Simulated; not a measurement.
# Vibrational modes of Hf₂CO₂

A single layer of Hf₂CO₂ with a hexagonal cell, 4.5 Å from its lowest to its highest nuclei. Drawn is one of the zone-centre modes. The arrows give direction and relative size of each atom's displacement. Modes computed with LDA by linear response (a plane-wave cutoff of 420 eV and 12 × 12 × 1 k-points).

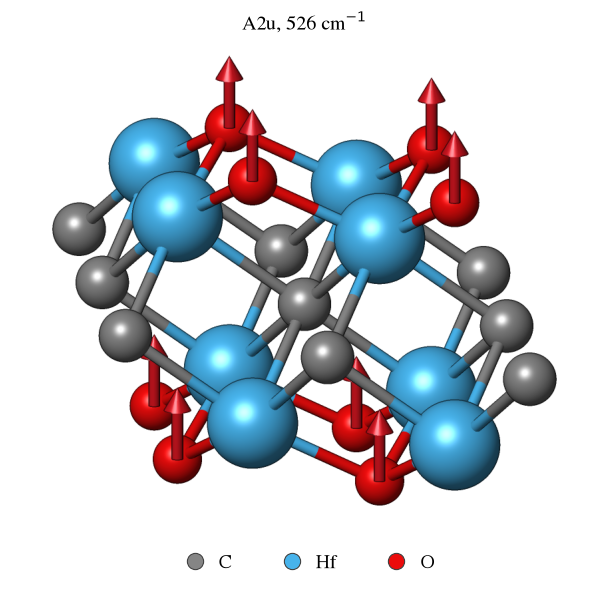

The A2u mode at 526 cm⁻¹: O has 91 % of the kinetic energy.

The run (DFPT phonons and Raman tensors, LDA, Hf2CO2, 5 atoms, k-mesh 12×12×1, cutoff 420 eV) took 22 min on 8 threads of Arm Neoverse V2, shared host.
